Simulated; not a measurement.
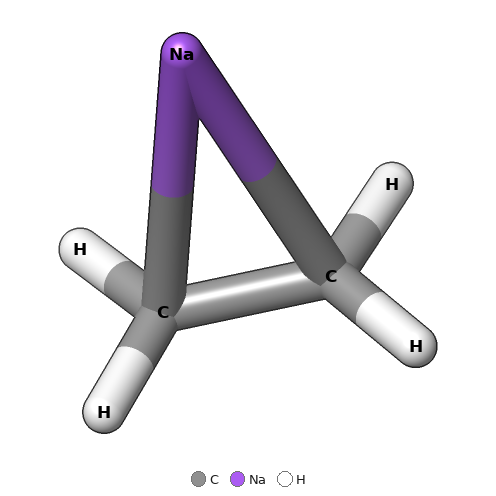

State: charge +1, singlet. Computed geometry: PBE0-D4/def2-TZVP optimisation. No frequency run is at hand to confirm it as a minimum. Properties computed with RKS PBE0-D4/def2-TZVPP.

Question: Estimate the HOMO energy (Kohn–Sham orbital).

Answer: −13.29 eV.

Question: What is the LUMO energy (Kohn–Sham orbital)?

Answer: −5.71 eV.

Question: What is the dispersion correction?

Answer: −5.8 kJ/mol.

The PBE0-D4/def2-TZVPP run behind this (7 atoms in its input) took 0.75 s (wall time) on 2 threads of AMD EPYC 9R45. The host was shared with other jobs. The program was a development build.
